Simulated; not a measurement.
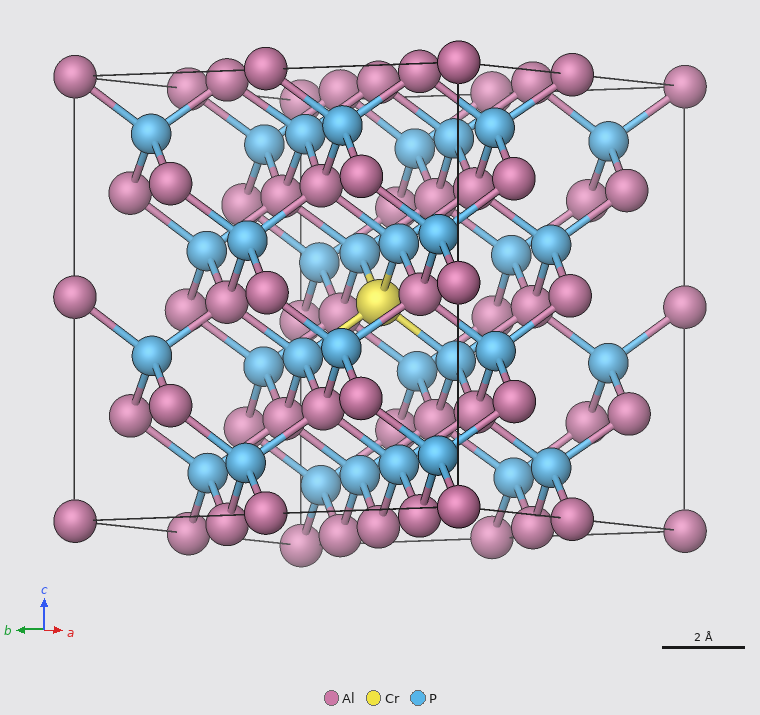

**Figure 1.** The input geometry (ball-and-stick view of the cell of the calculation, seen at an oblique angle).

Run report: Al$_{31}$CrP$_{32}$ (charge +1), geometry relaxation (part 1 of 2)

System: Al$_{31}$CrP$_{32}$ (defect cell, 64 atoms in the cell, total charge +1).
Method: DFT, PBEsol, PAW, plane waves.

The input:
```yaml
crystal:
  lattice:
    - [10.940000, 0.000000, 0.000000]
    - [0.000000, 10.940000, 0.000000]
    - [0.000000, 0.000000, 10.940000]
  atoms:
    - { symbol: Al, position: [0.001414, 0.998735, 0.999714] }
    - { symbol: Al, position: [0.000243, 0.998406, 0.503671] }
    - { symbol: Al, position: [0.003439, 0.503048, 0.002003] }
    - { symbol: Al, position: [0.000174, 0.497731, 0.497446] }
    - { symbol: Al, position: [0.500233, 0.997211, 0.999049] }
    - { symbol: Al, position: [0.500817, 0.002930, 0.501775] }
    - { symbol: Al, position: [0.499431, 0.501897, 0.998262] }
    - { symbol: Al, position: [0.251055, 0.247705, 0.000881] }
    - { symbol: Al, position: [0.253296, 0.247716, 0.499822] }
    - { symbol: Al, position: [0.250946, 0.749575, 0.998008] }
    - { symbol: Al, position: [0.250237, 0.749892, 0.498071] }
    - { symbol: Al, position: [0.749045, 0.246700, 0.002006] }
    - { symbol: Al, position: [0.752032, 0.249286, 0.499074] }
    - { symbol: Al, position: [0.749540, 0.748532, 0.000434] }
    - { symbol: Al, position: [0.751218, 0.750177, 0.498152] }
    - { symbol: Al, position: [0.248991, 0.999937, 0.250115] }
    - { symbol: Al, position: [0.251078, 0.002393, 0.751609] }
    - { symbol: Al, position: [0.248961, 0.498160, 0.250093] }
    - { symbol: Al, position: [0.248115, 0.502725, 0.751683] }
    - { symbol: Al, position: [0.750206, 0.996386, 0.249544] }
    - { symbol: Al, position: [0.748682, 0.001700, 0.752321] }
    - { symbol: Al, position: [0.750574, 0.501870, 0.250929] }
    - { symbol: Al, position: [0.750348, 0.500380, 0.747889] }
    - { symbol: Al, position: [0.995957, 0.250506, 0.251150] }
    - { symbol: Al, position: [0.001164, 0.252257, 0.751106] }
    - { symbol: Al, position: [0.000276, 0.749072, 0.251463] }
    - { symbol: Al, position: [0.001583, 0.749962, 0.750977] }
    - { symbol: Al, position: [0.497746, 0.248058, 0.247927] }
    - { symbol: Al, position: [0.500570, 0.251726, 0.750271] }
    - { symbol: Al, position: [0.495911, 0.745559, 0.248841] }
    - { symbol: Al, position: [0.499233, 0.752957, 0.749741] }
    - { symbol: Cr, position: [0.499278, 0.499163, 0.502289], spin: 4 }
    - { symbol: P, position: [0.125078, 0.125640, 0.125872] }
    - { symbol: P, position: [0.128867, 0.125919, 0.624123] }
    - { symbol: P, position: [0.123549, 0.626238, 0.125261] }
    - { symbol: P, position: [0.125029, 0.622494, 0.625568] }
    - { symbol: P, position: [0.625478, 0.126037, 0.125999] }
    - { symbol: P, position: [0.622238, 0.124219, 0.627210] }
    - { symbol: P, position: [0.626398, 0.625242, 0.125506] }
    - { symbol: P, position: [0.625983, 0.625190, 0.624825] }
    - { symbol: P, position: [0.373448, 0.374454, 0.127133] }
    - { symbol: P, position: [0.374572, 0.374959, 0.624598] }
    - { symbol: P, position: [0.375392, 0.873668, 0.124510] }
    - { symbol: P, position: [0.376121, 0.876524, 0.624024] }
    - { symbol: P, position: [0.876385, 0.371694, 0.125358] }
    - { symbol: P, position: [0.872357, 0.375439, 0.625886] }
    - { symbol: P, position: [0.877362, 0.874701, 0.124740] }
    - { symbol: P, position: [0.872098, 0.875536, 0.625446] }
    - { symbol: P, position: [0.377350, 0.124421, 0.374756] }
    - { symbol: P, position: [0.375544, 0.125809, 0.877121] }
    - { symbol: P, position: [0.373598, 0.624625, 0.376099] }
    - { symbol: P, position: [0.378687, 0.621246, 0.878865] }
    - { symbol: P, position: [0.872779, 0.122652, 0.374810] }
    - { symbol: P, position: [0.875659, 0.123777, 0.873781] }
    - { symbol: P, position: [0.878425, 0.624767, 0.373047] }
    - { symbol: P, position: [0.875402, 0.628767, 0.874029] }
    - { symbol: P, position: [0.125104, 0.377597, 0.375538] }
    - { symbol: P, position: [0.126144, 0.375440, 0.876499] }
    - { symbol: P, position: [0.127013, 0.872578, 0.374401] }
    - { symbol: P, position: [0.127595, 0.874959, 0.873910] }
    - { symbol: P, position: [0.623945, 0.373994, 0.374437] }
    - { symbol: P, position: [0.625226, 0.379397, 0.874890] }
    - { symbol: P, position: [0.623259, 0.874312, 0.377560] }
    - { symbol: P, position: [0.624530, 0.872812, 0.877082] }
  symmetry: { detect: false }
kpoints:
  mp_grid: { grid: [1, 1, 1], shift: [0.25, 0.25, 0.25] }
hamiltonian:
  xc: pbesol
total_charge: 1
magnetization:
  spin_polarized: true
scf:
  occupations: { method: fermi_dirac, width: 0.01 }
relax:
  f_tol: 0.03
  max_steps: 80
  escape_saddle: false
  adjacent_minimum: "off"
output:
  forces: true
  eigenvalues: true
  populations: true
  charged_corrections: { epsilon: 9.8 }
```

Launch command:
```bash
dft run in.yaml --threads 8 --pin off --max-ram 15200MiB --runs-dir r --events-out ev --progress --plain
```

Log:
```
Pseudopotentials: kind: paw
Functional definition: PBEsol
  exchange = pbesol_x
  correlation = pbesol_c
Crystal: 64 atoms, lattice volume = 1309.339 Å³
Basis set: ecut = 420 eV, 25677 PW (Γ), exchange–correlation on 150×150×150 points (8 copies of the dense FFT grid, shifted against one another)
Bands: 199, of which v1, the nominal top of the filled ones, is band 133 counted from 1 (132 counted from 0)
Symmetry: 1 space group operations
k-points: 1
Non-local potential: Al, projectors of the file, l = 0: 2, l = 1: 2, l = 2: 1
Non-local potential: Cr, projectors of the file, l = 0: 3, l = 1: 2, l = 2: 3, l = 3: 1
Non-local potential: P, projectors of the file, l = 0: 2, l = 1: 2, l = 2: 2
PAW form: soft (Blöchl's): semilocal exchange-correlation on the pseudo side does not see the compensation charge
PAW frozen core: Al, regenerated for the run's functional, and the local potential with it (the file was generated under x = pbe(κ = 0.804, μ = 0.2195149727645171), c = pbe(β = 0.06672455060314922))
PAW frozen core: Cr, regenerated for the run's functional, and the local potential with it (the file was generated under x = pbe(κ = 0.804, μ = 0.2195149727645171), c = pbe(β = 0.06672455060314922))
PAW frozen core: P, regenerated for the run's functional, and the local potential with it (the file was generated under x = pbe(κ = 0.804, μ = 0.2195149727645171), c = pbe(β = 0.06672455060314922))
PAW one-centre angular grid: Al, 110 points (default); XC on 64 Gauss nodes
PAW one-centre angular grid: Cr, 590 points (default); XC on 64 Gauss nodes
PAW one-centre angular grid: P, 110 points (default); XC on 64 Gauss nodes
Initial density: superposition of atomic densities (chi_scale 0.1, normalization cell)
Starting moments: Σ|m| = 4 μB on 1 of 64 sites
Initial wavefunctions: pseudopotential atomic-orbital guess
Functional: x = pbesol(κ = 0.804, μ = 0.12345679012345678), c = pbesol(β = 0.046)
SCF iter   1: F=—  HF=-43342.858430 eV  |F-HF|=—  |Δ(HF+E_count)|=         —  Δρ=2.94e-2 (↑2.94e-2 ↓2.40e-2)  dr2=4.67e1  dr2_m=8.49e-1  M=2.000 μB ∫|m|=3.686 μB  β_m=0.30  ethr=3.10e-3  ⟨swp⟩=9.0  Hψ=2204  notcnv=0  defer=62
Mixer restart at iter 1: flushing history
preconditioner: auto → Resta (q_TF=auto, 2.092 Å⁻¹)  ε∞=4.7  [insulator: Δε(μ)=0.967 eV  Ē_g=8.620 eV  σ=0.010 eV  W_gap=1.00  n_scr=202 (ndim 8)  ℏωp=16.5 eV  f_vac=0.000  D(μ)=0.00/eV (n_scr^D=0)  ε∞_Penn≈4.7]
spin=Collinear: Resta preconditioning applied to the charge; magnetization (m = ρ↑ − ρ↓) channel mixes plain (no charge-response kernel on spin).
SCF iter   2: F=—  HF=-43336.152085 eV  |F-HF|=—  |Δ(HF+E_count)|=    6.71e0  Δρ=1.69e-2 (↑1.67e-2 ↓1.69e-2)  dr2=1.79e1  dr2_m=1.49e-1  M=2.000 μB ∫|m|=3.921 μB  β_m=0.49  ethr=3.10e-3  ⟨swp⟩=4.0  Hψ=760  notcnv=0  defer=118
SCF iter   3: F=—  HF=-43331.400607 eV  |F-HF|=—  |Δ(HF+E_count)|=    4.75e0  Δρ=1.08e-2 (↑1.08e-2 ↓5.94e-3)  dr2=3.20e0  dr2_m=2.01e-1  M=2.000 μB ∫|m|=3.645 μB  β_m=0.48  ethr=3.10e-3  ⟨swp⟩=3.5  Hψ=854  notcnv=0  defer=118
SCF iter   4: F=—  HF=-43330.995893 eV  |F-HF|=—  |Δ(HF+E_count)|=   4.05e-1  Δρ=2.69e-3 (↑2.14e-3 ↓2.69e-3)  dr2=2.33e-1  dr2_m=1.48e-2  M=2.000 μB ∫|m|=3.672 μB  β_m=0.68  ethr=1.20e-3  ⟨swp⟩=3.5  Hψ=727  notcnv=0  defer=118
SCF iter   5: F=—  HF=-43331.047439 eV  |F-HF|=—  |Δ(HF+E_count)|=         —  Δρ=2.60e-3 (↑2.60e-3 ↓1.03e-3)  dr2=4.51e-2  dr2_m=3.71e-2  M=2.000 μB ∫|m|=3.304 μB  β_m=0.68  ethr=8.75e-5  ⟨swp⟩=4.0  Hψ=726  notcnv=0  defer=118
SCF iter   6: F=—  HF=-43331.045342 eV  |F-HF|=—  |Δ(HF+E_count)|=   2.10e-3  Δρ=9.82e-4 (↑9.82e-4 ↓4.52e-4)  dr2=5.76e-3  dr2_m=5.70e-3  M=2.000 μB ∫|m|=3.269 μB  β_m=0.84  ethr=1.70e-5  ⟨swp⟩=3.5  Hψ=695  notcnv=0  defer=118
SCF iter   7: F=—  HF=-43331.045743 eV  |F-HF|=—  |Δ(HF+E_count)|=   4.01e-4  Δρ=1.32e-4 (↑1.32e-4 ↓6.76e-5)  dr2=1.70e-4  dr2_m=1.06e-4  M=2.000 μB ∫|m|=3.231 μB  β_m=0.84  ethr=2.17e-6  ⟨swp⟩=3.0  Hψ=729  notcnv=0  defer=118
SCF iter   8: F=—  HF=-43331.045715 eV  |F-HF|=—  |Δ(HF+E_count)|=   2.83e-5  Δρ=1.70e-5 (↑1.09e-5 ↓1.70e-5)  dr2=1.83e-5  dr2_m=8.22e-7  M=2.000 μB ∫|m|=3.227 μB  β_m=0.91  ethr=6.39e-8  ⟨swp⟩=2.0  Hψ=669  notcnv=0  defer=118
SCF iter   9: F=-43331.045706 eV  HF=-43331.045719 eV  |F-HF|=1.31e-5  |Δ(HF+E_count)|=   4.71e-6  Δρ=1.97e-5 (↑1.97e-5 ↓8.15e-6)  dr2=1.32e-5  dr2_m=4.25e-7  M=2.000 μB ∫|m|=3.225 μB  ethr=6.87e-9  ⟨swp⟩=16.0  Hψ=3109  notcnv=0
SCF 1 converged in 9 iterations: F = -43331.045706 eV  dr2 = 1.32e-5
  greatest PAW one-centre occupation: 1.000 electrons in one spin orbital (limit 2), on the Cr atom at site 31 (counted from 0), in its partial waves of l = 0
relax step   1: F+E_penalty+E_count = -43331.04570631 eV  Δ(F+E_penalty+E_count) = +0.000e0 eV  max|allowed force component| = 7.702e-1 eV/Å  Δτ_max = 0.0000 Å  (9 SCF iters, dr2 threshold 2.25e-5 eV, accepted)
Initial density: handed on by an earlier stage of this run
Starting moments: Σ|m| = 4 μB on 1 of 64 sites; this step starts from the density that it was given
Initial wavefunctions: those handed on with the density
iter 1 solved again at ethr=6.81e-5 eV; its pass at ethr=3.10e-3 eV (dr2=1.81e-1 eV) is discarded
SCF iter   1: F=—  HF=-43331.524478 eV  |F-HF|=—  |Δ(HF+E_count)|=         —  Δρ=2.33e-3 (↑2.33e-3 ↓2.29e-3)  dr2=1.84e-1  dr2_m=4.26e-2  M=2.000 μB ∫|m|=3.015 μB  β_m=0.30  ethr=6.81e-5  ⟨swp⟩=2.0  Hψ=1351  notcnv=0  defer=121
preconditioner: auto → Resta (q_TF=auto, 2.092 Å⁻¹)  ε∞=5.0  [insulator: Δε(μ)=0.807 eV  Ē_g=8.252 eV  σ=0.010 eV  W_gap=1.00  n_scr=202 (ndim 8)  ℏωp=16.5 eV  f_vac=0.000  D(μ)=0.00/eV (n_scr^D=0)  ε∞_Penn≈5.0]
spin=Collinear: Resta preconditioning applied to the charge; magnetization (m = ρ↑ − ρ↓) channel mixes plain (no charge-response kernel on spin).
SCF iter   2: F=—  HF=-43331.508919 eV  |F-HF|=—  |Δ(HF+E_count)|=   1.56e-2  Δρ=1.73e-3 (↑1.73e-3 ↓1.61e-3)  dr2=8.69e-2  dr2_m=2.24e-2  M=2.000 μB ∫|m|=3.007 μB  β_m=0.65  ethr=6.81e-5  ⟨swp⟩=2.0  Hψ=406  notcnv=0  defer=121
SCF iter   3: F=—  HF=-43331.502939 eV  |F-HF|=—  |Δ(HF+E_count)|=   5.98e-3  Δρ=3.36e-4 (↑3.31e-4 ↓3.36e-4)  dr2=8.66e-3  dr2_m=4.02e-5  M=2.000 μB ∫|m|=2.987 μB  β_m=0.58  ethr=3.27e-5  ⟨swp⟩=3.0  Hψ=684  notcnv=0  defer=121
SCF iter   4: F=—  HF=-43331.501469 eV  |F-HF|=—  |Δ(HF+E_count)|=   1.47e-3  Δρ=2.64e-4 (↑2.64e-4 ↓1.50e-4)  dr2=1.88e-3  dr2_m=3.36e-4  M=2.000 μB ∫|m|=2.972 μB  β_m=0.79  ethr=3.26e-6  ⟨swp⟩=3.0  Hψ=682  notcnv=0  defer=121
SCF iter   5: F=—  HF=-43331.501631 eV  |F-HF|=—  |Δ(HF+E_count)|=   1.62e-4  Δρ=2.25e-4 (↑2.25e-4 ↓1.53e-4)  dr2=4.11e-3  dr2_m=2.46e-5  M=2.000 μB ∫|m|=2.968 μB  β_m=0.79  ethr=7.05e-7  ⟨swp⟩=3.0  Hψ=681  notcnv=0  defer=121
SCF iter   6: F=—  HF=-43331.501129 eV  |F-HF|=—  |Δ(HF+E_count)|=   5.02e-4  Δρ=2.45e-5 (↑1.95e-5 ↓2.45e-5)  dr2=5.74e-5  dr2_m=3.24e-7  M=2.000 μB ∫|m|=2.964 μB  β_m=0.89  ethr=7.05e-7  ⟨swp⟩=2.0  Hψ=673  notcnv=0  defer=121
SCF iter   7: F=—  HF=-43331.501115 eV  |F-HF|=—  |Δ(HF+E_count)|=   1.35e-5  Δρ=1.94e-5 (↑1.94e-5 ↓7.22e-6)  dr2=1.84e-5  dr2_m=5.05e-7  M=2.000 μB ∫|m|=2.962 μB  β_m=0.86  ethr=2.16e-8  ⟨swp⟩=3.0  Hψ=590  notcnv=0  defer=121
SCF iter   8: F=—  HF=-43331.501117 eV  |F-HF|=—  |Δ(HF+E_count)|=   2.05e-6  Δρ=1.50e-5 (↑1.50e-5 ↓5.82e-6)  dr2=8.55e-6  dr2_m=2.65e-7  M=2.000 μB ∫|m|=2.962 μB  β_m=0.93  ethr=6.92e-9  ⟨swp⟩=1.5  Hψ=399  notcnv=0  defer=121
relax step   2: F+E_penalty+E_count = -43331.50111700 eV  Δ(F+E_penalty+E_count) = -4.554e-1 eV  max|allowed force component| = 3.278e-1 eV/Å  Δτ_max = 0.0790 Å  (9 SCF iters, dr2 threshold 3.71e-5 eV, accepted)
SCF iter   1: F=—  HF=-43331.575585 eV  |F-HF|=—  |Δ(HF+E_count)|=         —  Δρ=1.54e-3 (↑1.54e-3 ↓1.16e-3)  dr2=3.78e-2  dr2_m=1.61e-2  M=2.000 μB ∫|m|=2.834 μB  β_m=0.65  ethr=2.03e-4  ⟨swp⟩=4.0  Hψ=768  notcnv=0  defer=118
preconditioner: auto → Resta (q_TF=auto, 2.092 Å⁻¹)  ε∞=5.0  [insulator: Δε(μ)=0.907 eV  Ē_g=8.245 eV  σ=0.010 eV  W_gap=1.00  n_scr=202 (ndim 8)  ℏωp=16.5 eV  f_vac=0.000  D(μ)=0.00/eV (n_scr^D=0)  ε∞_Penn≈5.0]
spin=Collinear: Resta preconditioning applied to the charge; magnetization (m = ρ↑ − ρ↓) channel mixes plain (no charge-response kernel on spin).
SCF iter   2: F=—  HF=-43331.565807 eV  |F-HF|=—  |Δ(HF+E_count)|=   9.78e-3  Δρ=5.49e-4 (↑3.80e-4 ↓5.49e-4)  dr2=6.88e-3  dr2_m=1.51e-3  M=2.000 μB ∫|m|=2.836 μB  β_m=0.58  ethr=1.42e-5  ⟨swp⟩=3.0  Hψ=746  notcnv=0  defer=118
SCF iter   3: F=—  HF=-43331.570937 eV  |F-HF|=—  |Δ(HF+E_count)|=   5.13e-3  Δρ=2.64e-4 (↑2.64e-4 ↓2.10e-4)  dr2=8.56e-4  dr2_m=5.29e-4  M=2.000 μB ∫|m|=2.821 μB  β_m=0.61  ethr=2.59e-6  ⟨swp⟩=3.0  Hψ=689  notcnv=0  defer=118
SCF iter   4: F=—  HF=-43331.571427 eV  |F-HF|=—  |Δ(HF+E_count)|=   4.90e-4  Δρ=9.83e-5 (↑4.36e-5 ↓9.83e-5)  dr2=4.17e-4  dr2_m=2.42e-5  M=2.000 μB ∫|m|=2.818 μB  β_m=0.80  ethr=3.22e-7  ⟨swp⟩=2.5  Hψ=677  notcnv=0  defer=118
SCF iter   5: F=—  HF=-43331.571747 eV  |F-HF|=—  |Δ(HF+E_count)|=   3.19e-4  Δρ=4.14e-5 (↑4.14e-5 ↓1.90e-5)  dr2=2.15e-5  dr2_m=5.01e-6  M=2.000 μB ∫|m|=2.812 μB  β_m=0.88  ethr=1.57e-7  ⟨swp⟩=2.5  Hψ=726  notcnv=0  defer=118
SCF iter   6: F=—  HF=-43331.571740 eV  |F-HF|=—  |Δ(HF+E_count)|=   6.82e-6  Δρ=1.01e-5 (↑1.01e-5 ↓5.91e-6)  dr2=5.27e-6  dr2_m=1.00e-7  M=2.000 μB ∫|m|=2.813 μB  β_m=0.88  ethr=8.09e-9  ⟨swp⟩=3.0  Hψ=678  notcnv=0  defer=118
SCF iter   7: F=—  HF=-43331.571743 eV  |F-HF|=—  |Δ(HF+E_count)|=   3.53e-6  Δρ=5.03e-6 (↑5.03e-6 ↓1.65e-6)  dr2=6.90e-7  dr2_m=4.09e-8  M=2.000 μB ∫|m|=2.813 μB  β_m=0.94  ethr=1.98e-9  ⟨swp⟩=2.5  Hψ=667  notcnv=0  defer=118
SCF iter   8: F=-43331.571743 eV  HF=-43331.571744 eV  |F-HF|=1.20e-6  |Δ(HF+E_count)|=   5.90e-7  Δρ=4.56e-6 (↑4.56e-6 ↓2.92e-6)  dr2=1.23e-6  dr2_m=8.72e-9  M=2.000 μB ∫|m|=2.813 μB  ethr=2.60e-10  ⟨swp⟩=14.5  Hψ=2586  notcnv=0
SCF 3 converged in 8 iterations: F = -43331.571743 eV  dr2 = 1.23e-6
relax step   3: F+E_penalty+E_count = -43331.57174283 eV  Δ(F+E_penalty+E_count) = -7.063e-2 eV  max|allowed force component| = 3.759e-2 eV/Å  Δτ_max = 0.0507 Å  (8 SCF iters, dr2 threshold 6.71e-6 eV, accepted)
SCF iter   1: F=—  HF=-43331.573943 eV  |F-HF|=—  |Δ(HF+E_count)|=         —  Δρ=1.95e-4 (↑1.95e-4 ↓1.61e-4)  dr2=9.73e-4  dr2_m=2.06e-4  M=2.000 μB ∫|m|=2.823 μB  β_m=0.65  ethr=4.96e-6  ⟨swp⟩=4.0  Hψ=769  notcnv=0  defer=118
preconditioner: auto → Resta (q_TF=auto, 2.092 Å⁻¹)  ε∞=5.0  [insulator: Δε(μ)=0.912 eV  Ē_g=8.239 eV  σ=0.010 eV  W_gap=1.00  n_scr=202 (ndim 8)  ℏωp=16.5 eV  f_vac=0.000  D(μ)=0.00/eV (n_scr^D=0)  ε∞_Penn≈5.0]
spin=Collinear: Resta preconditioning applied to the charge; magnetization (m = ρ↑ − ρ↓) channel mixes plain (no charge-response kernel on spin).
SCF iter   2: F=—  HF=-43331.573044 eV  |F-HF|=—  |Δ(HF+E_count)|=   8.99e-4  Δρ=7.20e-5 (↑6.53e-5 ↓7.20e-5)  dr2=1.50e-4  dr2_m=2.53e-5  M=2.000 μB ∫|m|=2.823 μB  β_m=0.63  ethr=3.66e-7  ⟨swp⟩=2.0  Hψ=670  notcnv=0  defer=118
SCF iter   3: F=—  HF=-43331.573093 eV  |F-HF|=—  |Δ(HF+E_count)|=   4.91e-5  Δρ=2.88e-5 (↑2.88e-5 ↓1.91e-5)  dr2=1.19e-5  dr2_m=4.18e-6  M=2.000 μB ∫|m|=2.824 μB  β_m=0.64  ethr=5.65e-8  ⟨swp⟩=2.0  Hψ=672  notcnv=0  defer=118
SCF iter   4: F=—  HF=-43331.573091 eV  |F-HF|=—  |Δ(HF+E_count)|=   1.54e-6  Δρ=1.03e-5 (↑6.91e-6 ↓1.03e-5)  dr2=6.26e-6  dr2_m=6.78e-8  M=2.000 μB ∫|m|=2.824 μB  β_m=0.69  ethr=4.48e-9  ⟨swp⟩=2.0  Hψ=664  notcnv=0  defer=118
SCF iter   5: F=—  HF=-43331.573095 eV  |F-HF|=—  |Δ(HF+E_count)|=   3.94e-6  Δρ=4.97e-6 (↑4.97e-6 ↓3.53e-6)  dr2=5.17e-7  dr2_m=1.45e-7  M=2.000 μB ∫|m|=2.825 μB  β_m=0.85  ethr=2.35e-9  ⟨swp⟩=2.5  Hψ=668  notcnv=0  defer=118
SCF iter   6: F=—  HF=-43331.573095 eV  |F-HF|=—  |Δ(HF+E_count)|=   1.05e-7  Δρ=8.01e-7 (↑8.01e-7 ↓7.41e-7)  dr2=4.41e-8  dr2_m=2.04e-9  M=2.000 μB ∫|m|=2.825 μB  β_m=0.85  ethr=1.94e-10  ⟨swp⟩=3.0  Hψ=741  notcnv=0  defer=118
SCF iter   7: F=—  HF=-43331.573095 eV  |F-HF|=—  |Δ(HF+E_count)|=   7.33e-9  Δρ=4.52e-7 (↑4.52e-7 ↓1.74e-7)  dr2=5.30e-9  dr2_m=3.71e-10  M=2.000 μB ∫|m|=2.825 μB  β_m=0.93  ethr=1.66e-11  ⟨swp⟩=2.0  Hψ=664  notcnv=0  defer=118
SCF iter   8: F=-43331.573095 eV  HF=-43331.573095 eV  |F-HF|=2.52e-8  |Δ(HF+E_count)|=   5.20e-9  Δρ=6.54e-7 (↑6.54e-7 ↓4.26e-7)  dr2=2.61e-8  dr2_m=1.68e-10  M=2.000 μB ∫|m|=2.825 μB  ethr=1.99e-12  ⟨swp⟩=11.0  Hψ=2103  notcnv=0
SCF 4 converged in 8 iterations: F = -43331.573095 eV  dr2 = 2.61e-8
relax step   4: F+E_penalty+E_count = -43331.57309538 eV  Δ(F+E_penalty+E_count) = -1.353e-3 eV  max|allowed force component| = 8.809e-3 eV/Å  Δτ_max = 0.0058 Å  (8 SCF iters, accepted)
```

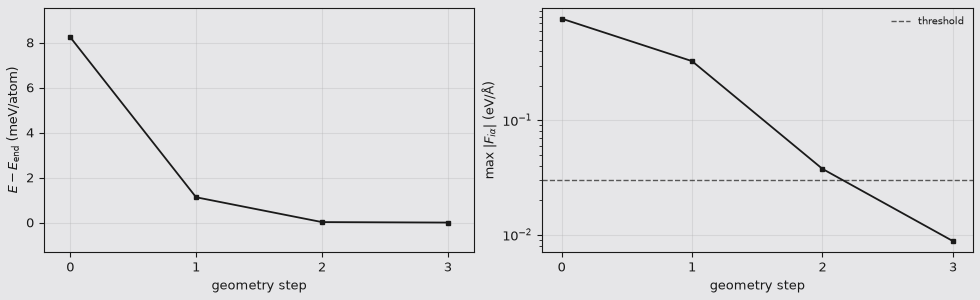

**Figure 2.** Progress of the relaxation, step by step (the first geometry is step 0 here and step 1 in the log).

Run time: a run of the PBEsol relaxation behind this (64 atoms in its input) took 4.6 s on one NVIDIA GB200 GPU, with 8 threads of Arm Neoverse V2. The host was shared, so the time is rough. The program was a development build.
